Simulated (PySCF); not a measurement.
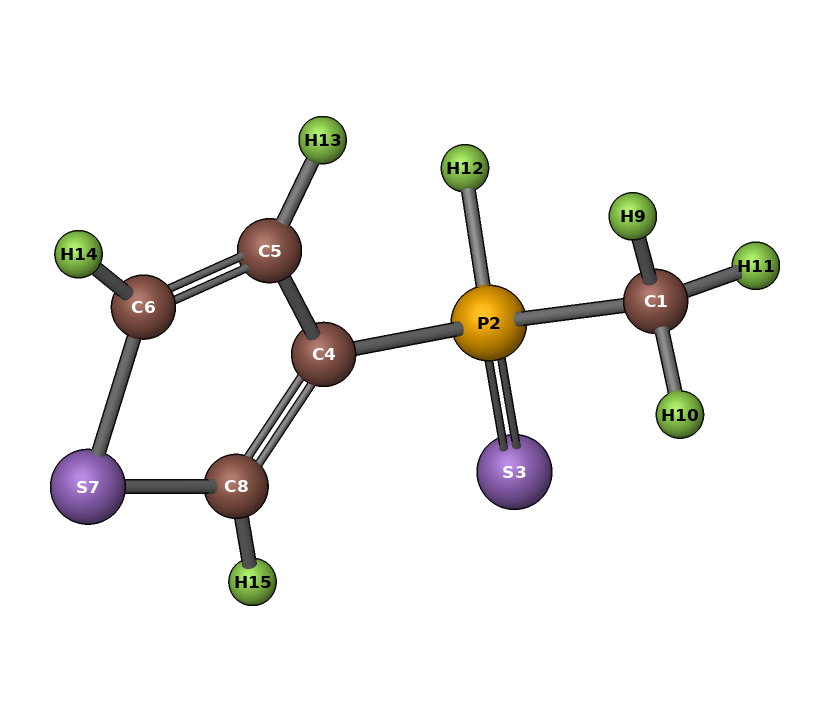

The questions are on Mulliken charges. The geometry was computed by an optimisation with GFN2-xTB. No frequency run is at hand to confirm it as a minimum. Properties computed with PBE0/pcSseg-1, gas phase (PySCF 2.14.0).

Question: Which atom carries the highest charge (most positive or least negative)?

Answer: P2 (0.53 e).

Question: And the lowest?

Answer: C1 (−0.46 e).

Give the Mulliken charges atom by atom.

```json
{"atom": "C1", "value (e)": "−0.46"}
{"atom": "P2", "value (e)": "0.53"}
{"atom": "S3", "value (e)": "−0.41"}
{"atom": "C4", "value (e)": "−0.40"}
{"atom": "C5", "value (e)": "0.00"}
{"atom": "C6", "value (e)": "−0.27"}
{"atom": "S7", "value (e)": "0.29"}
{"atom": "C8", "value (e)": "−0.20"}
{"atom": "H9", "value (e)": "0.14"}
{"atom": "H10", "value (e)": "0.17"}
{"atom": "H11", "value (e)": "0.17"}
{"atom": "H12", "value (e)": "0.08"}
{"atom": "H13", "value (e)": "0.09"}
{"atom": "H14", "value (e)": "0.14"}
{"atom": "H15", "value (e)": "0.14"}
```

Mulliken values depend strongly on the basis set and can even reverse the polarity of a bond. The geometry is semi-empirical. Around P such bond lengths and angles can be off by a tenth of an ångström or more and by several degrees, and values that hang on the shape move with them.

Run time: the PBE0/pcSseg-1 NMR shielding run behind this (15 atoms in its input) needed 31 s of wall time on one thread of Arm Neoverse V1, with a peak memory of 0.78 GiB. The host was shared with other jobs.
